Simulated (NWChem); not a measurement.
Run report: BClF$_{2}$, single-point calculation

System: BClF$_{2}$.
Method: r2SCAN/3-21G, RKS (NWChem 7.3.0).

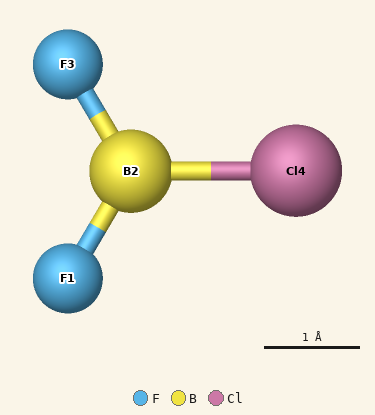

The input geometry (ball-and-stick view, seen on its broad side; atoms are numbered from 1 in the order of the input). Bond lengths as drawn: B–Cl 1.74 Å and B–F 1.31 Å.

### Input
```
start calc
title "BClF2 r2SCAN"
memory stack 880 mb heap 220 mb global 1100 mb
geometry units au noautosym nocenter noautoz
   F     -0.35445593    -2.34184310    -1.02275757
   B     -0.15301112    -0.04960531    -0.10756321
   F     -1.93787635     1.59710203    -0.59076618
   Cl     2.44534340     0.79434638     1.72112476
end
basis spherical bse
   * library 3-21G
end
dft
   xc r2scan
   grid fine
   convergence energy 1e-08
   iterations 100
   mulliken
   print low
end
task dft
```

Run on 1 thread of Intel Xeon (Emerald Rapids), 16 GiB of memory available, shared host.

Command:
```bash
nwchem calc.nw > calc.out
```

### What the program printed
```
Northwest Computational Chemistry Package (NWChem) 7.3.0
             --------------------------------------------------------

           Job information
           ---------------

    nwchem branch   = 7.3.0
    use scalapack   = T
    input           = calc.nw
    prefix          = calc.
    data base       = ./calc.db
    status          = startup
    nproc           =        1

           Memory information
           ------------------

    heap     =     28835838 doubles =      220.0 Mbytes
    stack    =    115343355 doubles =      880.0 Mbytes
    global   =    144179200 doubles =     1100.0 Mbytes (distinct from heap & stack)
    total    =    288358393 doubles =     2200.0 Mbytes
    verify   = yes
    hardfail = no

           Directory information
           ---------------------

  0 permanent = .
  0 scratch   = .

                                NWChem Input Module
                                -------------------

                                   BClF2 r2SCAN
                                   ------------

                             Geometry "geometry" -> ""
                             -------------------------

 Output coordinates in a.u. (scale by  1.000000000 to convert to a.u.)

  No.       Tag          Charge          X              Y              Z
 ---- ---------------- ---------- -------------- -------------- --------------
    1 F                    9.0000    -0.35445593    -2.34184310    -1.02275757
    2 B                    5.0000    -0.15301112    -0.04960531    -0.10756321
    3 F                    9.0000    -1.93787635     1.59710203    -0.59076618
    4 Cl                  17.0000     2.44534340     0.79434638     1.72112476

      Atomic Mass
      -----------

      F                 18.998400
      B                 11.009310
      Cl                34.968850

 Effective nuclear repulsion energy (a.u.)     142.1363510794

            Nuclear Dipole moment (a.u.)
            ----------------------------
        X                 Y               Z
 ---------------- ---------------- ----------------
    20.1747916800     6.5531922800    14.1995911200

            XYZ format geometry
            -------------------
     4
 geometry
 F                    -0.18757001    -1.23925009    -0.54122004
 B                    -0.08097000    -0.02625000    -0.05692000
 F                    -1.02548008     0.84515006    -0.31262002
 Cl                    1.29402009     0.42035003     0.91078007

 ==============================================================================
                                internuclear distances
 ------------------------------------------------------------------------------
       center one      |      center two      | atomic units |       a.u.
 ------------------------------------------------------------------------------
    2 B                |   1 F                |     2.47639  |     2.47639
    3 F                |   2 B                |     2.47606  |     2.47606
    4 Cl               |   2 B                |     3.28752  |     3.28752
 ------------------------------------------------------------------------------
                         number of included internuclear distances:          3
 ==============================================================================

 ==============================================================================
                                 internuclear angles
 ------------------------------------------------------------------------------
        center 1       |       center 2       |       center 3       |  degrees
 ------------------------------------------------------------------------------
    1 F                |   2 B                |   3 F                |   119.00
    1 F                |   2 B                |   4 Cl               |   120.50
    3 F                |   2 B                |   4 Cl               |   120.50
 ------------------------------------------------------------------------------
                            number of included internuclear angles:          3
 ==============================================================================

 Summary of "ao basis" -> "" (spherical)
 ------------------------------------------------------------------------------
       Tag                 Description            Shells   Functions and Types
 ---------------- ------------------------------  ------  ---------------------
 *                           3-21G                    on all atoms

                                 NWChem DFT Module
                                 -----------------

                                   BClF2 r2SCAN

                      Basis "ao basis" -> "ao basis" (spherical)
                      -----
  [basis functions not shown]

 Summary of "ao basis" -> "ao basis" (spherical)
 ------------------------------------------------------------------------------
       Tag                 Description            Shells   Functions and Types
 ---------------- ------------------------------  ------  ---------------------
 F                           3-21G                   5        9   3s2p
 B                           3-21G                   5        9   3s2p
 Cl                          3-21G                   7       13   4s3p

  Caching 1-el integrals
   Time after variat. SCF:      0.1

     ---------------------------------------------
      Total Density - Mulliken Population Analysis
     ---------------------------------------------

    Atom       Charge   Shell Charges
 -----------   ------   -------------------------------------------------------
    1 F    9     9.49   1.98  0.45  2.58  1.49  2.97
    2 B    5     3.65   1.99  0.37  0.72  0.25  0.32
    3 F    9     9.48   1.98  0.45  2.58  1.49  2.97
    4 Cl  17    17.38   2.00  1.96  5.91  1.14  3.12  0.84  2.41
   Time prior to 1st pass:      0.1

           Memory utilization after 1st SCF pass:
           Heap Space remaining (MW):        0.00                  46
          Stack Space remaining (MW):      115.34           115342980

   convergence    iter        energy       DeltaE   RMS-Dens  Diis-err    time
 ---------------- ----- ----------------- --------- --------- ---------  ------
 d= 0,ls=0.0,diis     1   -681.1903096877 -8.23D+02  3.45D-02  8.90D-01     0.3
 d= 0,ls=0.0,diis     2   -681.1487496899  4.16D-02  1.74D-02  1.64D+00     0.5
 d= 0,ls=0.0,diis     3   -681.2992207557 -1.50D-01  3.87D-03  3.48D-02     0.7
 d= 0,ls=0.0,diis     4   -681.3009514152 -1.73D-03  1.92D-03  4.90D-03     0.9
 d= 0,ls=0.0,diis     5   -681.3016343825 -6.83D-04  4.20D-04  3.78D-04     1.1
  Resetting Diis
 d= 0,ls=0.0,diis     6   -681.3016877828 -5.34D-05  2.16D-05  4.63D-07     1.3
 d= 0,ls=0.0,diis     7   -681.3016878559 -7.30D-08  8.52D-06  4.32D-08     1.5
 d= 0,ls=0.0,diis     8   -681.3016878502  5.65D-09  4.60D-06  1.20D-07     1.7

         Total DFT energy =     -681.301687850200
      One electron energy =    -1225.195846927759
           Coulomb energy =      454.785697835327
    Exchange-Corr. energy =      -53.027889837193
 Nuclear repulsion energy =      142.136351079425

 Numeric. integr. density =       39.999999826431

     Total iterative time =      1.6s

     ---------------------------------------------
      Total Density - Mulliken Population Analysis
     ---------------------------------------------

    Atom       Charge   Shell Charges
 -----------   ------   -------------------------------------------------------
    1 F    9     9.23   1.98  0.45  2.48  1.52  2.79
    2 B    5     4.33   1.98  0.44  1.25  0.16  0.50
    3 F    9     9.23   1.98  0.45  2.48  1.52  2.79
    4 Cl  17    17.20   2.00  1.95  5.90  1.15  3.11  0.88  2.21

     -------------------------------------------
      Total Density - Lowdin Population Analysis
     -------------------------------------------

    Atom       Charge   Shell Charges
 -----------   ------   -------------------------------------------------------
    1 F    9     9.03   1.98  0.61  2.46  1.14  2.84
    2 B    5     4.93   1.97  0.42  1.24  0.35  0.96
    3 F    9     9.03   1.98  0.61  2.46  1.14  2.84
    4 Cl  17    17.01   2.00  1.95  5.84  1.01  2.97  0.81  2.42

 Task  times  cpu:        1.6s     wall:        1.6s
 Total times  cpu:        1.7s     wall:        1.7s
```

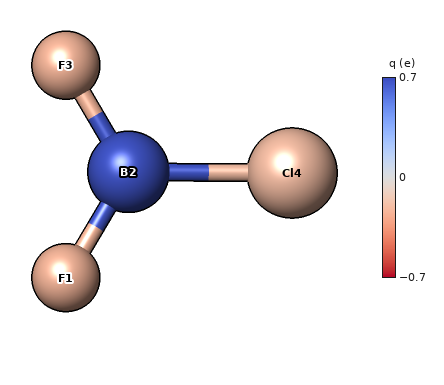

Mulliken charges, as the colour of each atom (ball-and-stick view, seen on its broad side; atoms are numbered from 1 in the order of the input). By element: F −0.23, B +0.67 and Cl −0.20 e.

### Key numbers

```tsv
quantity	value
outcome	converged
total energy	−681.301688 hartree
wall time	2.2 s
peak memory	0.11 GiB
```
